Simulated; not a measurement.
MgBe₃: single-point calculation

- system: MgBe₃ (4 atoms in the cell)
- method: DFT PBE, scalar-relativistic, plane waves, PAW, no spin polarisation

The structure was built on a prototype by a generator; it need not be a known phase. It belongs to a series of runs on one base structure; here: TiAl3 (D0_22) type (I4/mmm, No. 139).

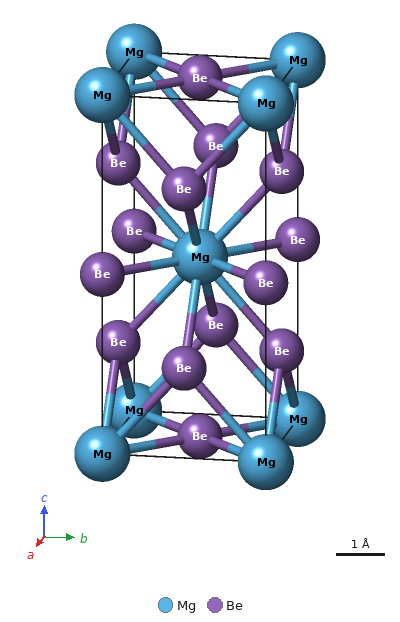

The structure (ball-and-stick view of the cell 2 times as large as that of the calculation, set on its symmetry axes, seen slightly off an axis).

**The input**
```yaml
crystal:
  lattice:
    - [-1.7404813925, 1.7404813925, 3.887828565]
    - [1.7404813925, -1.7404813925, 3.887828565]
    - [1.7404813925, 1.7404813925, -3.887828565]
  atoms:
    - { symbol: Mg, position: [0.0, 0.0, 0.0] }
    - { symbol: Be, position: [0.5, 0.5, 0.0] }
    - { symbol: Be, position: [0.25, 0.75, 0.5] }
    - { symbol: Be, position: [0.75, 0.25, 0.5] }
basis:
  ecutwfc: 420
kpoints:
  mp_grid: { grid: [8, 8, 8] }
hamiltonian:
  xc: pbe
scf:
  occupations: { method: gaussian, width: 0.1 }
  lower_state_search: "off"
output:
  forces: true
  stress: true
  eigenvalues: true
```

Launched with:
```bash
dft run input.yaml --threads 1 --pin off --max-ram 2560MiB --backend cpu --events-out ev --progress --plain --runs-dir out
```

**The program's output**
```
Engine: dft, aarch64-unknown-linux-gnu
Pseudopotentials: kind: paw
Pseudopotential: Mg, paw, valence charge 10, recommended cutoff 420 eV (normal), Mg.paw
Pseudopotential: Be, paw, valence charge 2, recommended cutoff 420 eV (normal), Be.paw
Functional definition: PBE
  parameter kappa = 0.804
  parameter beta = 0.06672455060314922
  exchange = pbe_x(kappa = kappa, mu = beta*pi^2/3)
  correlation = pbe_c(beta = beta)
Crystal: 4 atoms, lattice volume = 47.109 Å³
Basis set: ecut = 420 eV, 917 PW (Γ), exchange–correlation on 64×64×64 points (8 copies of the dense FFT grid, shifted against one another)
Bands: 12, of which v1, the nominal top of the filled ones, is band 8 counted from 1 (7 counted from 0)
Symmetry: 16 space group operations
Space group: I4/mmm (ITA 139), of the structure as read, at distance tolerance 3.6e-5 Å
k-points: 59 of 512
Non-local potential: Mg, projectors of the file, l = 0: 3, l = 1: 2, l = 2: 1
Non-local potential: Be, projectors of the file, l = 0: 2, l = 1: 2, l = 2: 1
PAW form: soft (Blöchl's): semilocal exchange-correlation on the pseudo side does not see the compensation charge
PAW one-centre angular grid: Mg, 110 points (default); XC on 64 Gauss nodes
PAW one-centre angular grid: Be, 110 points (default); XC on 64 Gauss nodes
Initial density: superposition of atomic densities (neutral atoms: chi_scale 0, normalization atom), corrected by the library's trained network
Initial wavefunctions: pseudopotential atomic-orbital guess
Functional: x = pbe(κ = 0.804, μ = 0.2195149727645171), c = pbe(β = 0.06672455060314922)
SCF iter   1: F=—  HF=-2200.129294 eV  |F-HF|=—  |Δ(HF+E_count)|=         —  Δρ=1.95e-3  dr2=3.70e-3  ethr=1.77e-3  ⟨swp⟩=5.6  Hψ=4190  notcnv=0
preconditioner: auto → Kerker (q_TF=auto, 2.279 Å⁻¹)  [metal: Δε(μ)=0.040 eV  Ē_g=6.988 eV  σ=0.100 eV  W_gap=0.22  n_scr=10 (ndim 8)  ℏωp=15.3 eV  f_vac=0.000  D(μ)=1.31/eV (n_scr^D=10)]
SCF iter   2: F=—  HF=-2200.128312 eV  |F-HF|=—  |Δ(HF+E_count)|=   9.82e-4  Δρ=1.10e-3  dr2=1.18e-3  ethr=2.31e-5  ⟨swp⟩=1.0  Hψ=1181  notcnv=0
SCF iter   3: F=—  HF=-2200.128023 eV  |F-HF|=—  |Δ(HF+E_count)|=   2.89e-4  Δρ=1.85e-4  dr2=1.09e-5  ethr=7.40e-6  ⟨swp⟩=2.0  Hψ=872  notcnv=0
SCF iter   4: F=—  HF=-2200.128039 eV  |F-HF|=—  |Δ(HF+E_count)|=   1.59e-5  Δρ=6.87e-5  dr2=2.47e-6  ethr=6.81e-8  ⟨swp⟩=2.0  Hψ=972  notcnv=0
SCF iter   5: F=—  HF=-2200.128038 eV  |F-HF|=—  |Δ(HF+E_count)|=   9.78e-7  Δρ=1.70e-5  dr2=1.17e-7  ethr=1.54e-8  ⟨swp⟩=3.0  Hψ=1170  notcnv=0
SCF iter   6: F=-2200.128038 eV  HF=-2200.128038 eV  |F-HF|=9.62e-10  |Δ(HF+E_count)|=   1.06e-7  Δρ=1.73e-6  dr2=9.29e-10  ethr=6.25e-10  ⟨swp⟩=4.5  Hψ=2364  notcnv=0
SCF 1 converged in 6 iterations: F = -2200.128038 eV  dr2 = 9.29e-10
  greatest PAW one-centre occupation: 1.000 electrons in one spin orbital (limit 2), on the Mg atom at site 0 (counted from 0), in its partial waves of l = 0
```

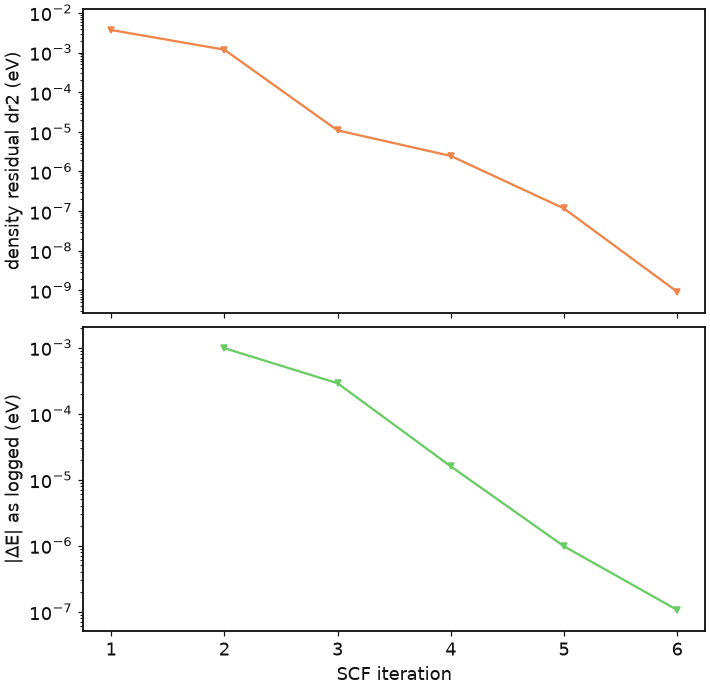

Convergence of the self-consistent field: density residual dr2 and size of the energy change against the SCF iteration. The residual falls at every step.

```
SCF converged after 6 iterations
Free energy (F): -2200.128038 eV
Harris-Foulkes:  -2200.128038 eV  (|F-HF|=9.62e-10)
Internal energy: -2200.121320 eV  (E = F + TS)
E sigma→0 (E₀):  -2200.124679 eV
Entropy (-TS):   -0.006718 eV (-1.679 meV/atom)
Fermi energy:    6.771865 eV
--- Per-component energies (eV) ---
  E_band       = -324.275523
  E_kinetic    = 130.862320
  E_local      = -1728.844987  (includes V_loc(G=0)·N_el)
  E_nonlocal   = 108.388869
  E_hartree    = 645.350785
  E_xc         = -85.524747
  E_vxc        = -96.250034  (∫ρ·V_xc dr)
  E_paw        = -469.399186  (= ΣΔE_a)
  E_vpaw       = -29.133835  (= ΣTr[D̂ρ^β])
  E_aug_tail   = -0.000003  (compensation charges beyond the density's cutoff)
  E_ewald      = -800.954371
  E_smearing   = -0.006718  (= −TS)
  E_closure    = 0.000000  (closes the sum)
  Σ components = -2200.128038   (vs F -2200.128038, Δ=0.00e0)
--- Forces (eV/Å), atoms counted from 1 ---
  atom   1  Mg    -0.00000000     0.00000000     0.00000000
  atom   2  Be    -0.00000000     0.00000000     0.00000000
  atom   3  Be     0.00000000     0.00000000     0.00000000
  atom   4  Be     0.00000000     0.00000000     0.00000000
  max |Σ_I F_I| component: 1.91e-17 eV/Å
--- Stress (GPa, compression-positive) ---
        2.757141       0.000000       0.000000
        0.000000       2.757141       0.000000
       -0.000000      -0.000000     -11.597371
  P = ⅓ Tr σ = -2.0277 GPa (-20.277 kbar)
--- Band table (eV; the first three rows and the last of 59) ---
  k-point 0: bands = ["-68.3959", "-35.1491", "-35.1491", "-35.1456", "-2.5563", "4.4550", "7.6105", "7.8536", "7.8536", "9.1043", "9.1043", "9.4668"]
  k-point 1: bands = ["-68.3959", "-35.1501", "-35.1501", "-35.1454", "-2.2265", "4.7652", "6.6347", "6.8569", "7.4246", "7.7788", "8.5097", "12.2916"]
  k-point 2: bands = ["-68.3957", "-35.1526", "-35.1525", "-35.1450", "-1.2441", "4.7749", "5.1119", "6.0716", "6.6580", "7.2618", "7.8527", "11.0296"]
  k-point 58: bands = ["-68.3959", "-35.1492", "-35.1492", "-35.1460", "-0.4788", "-0.4412", "6.2045", "6.2045", "9.5190", "10.9090", "13.5281", "13.5281"]
```

**Summary**

```tsv
quantity	value
outcome	converged
space group (tolerance 0.01 Å)	I4/mmm (139)
electrons treated	16
free energy	−2200.1280 eV
Fermi energy	6.772 eV
gap on the k-point mesh	none (metallic)
pressure	−2.03 GPa
largest force (length of the vector)	under 0.001 eV/Å
hardware	1 thread of Arm Neoverse V1, 112 GiB of memory available, shared host
wall time	2.4 s
peak memory	0.32 GiB
```
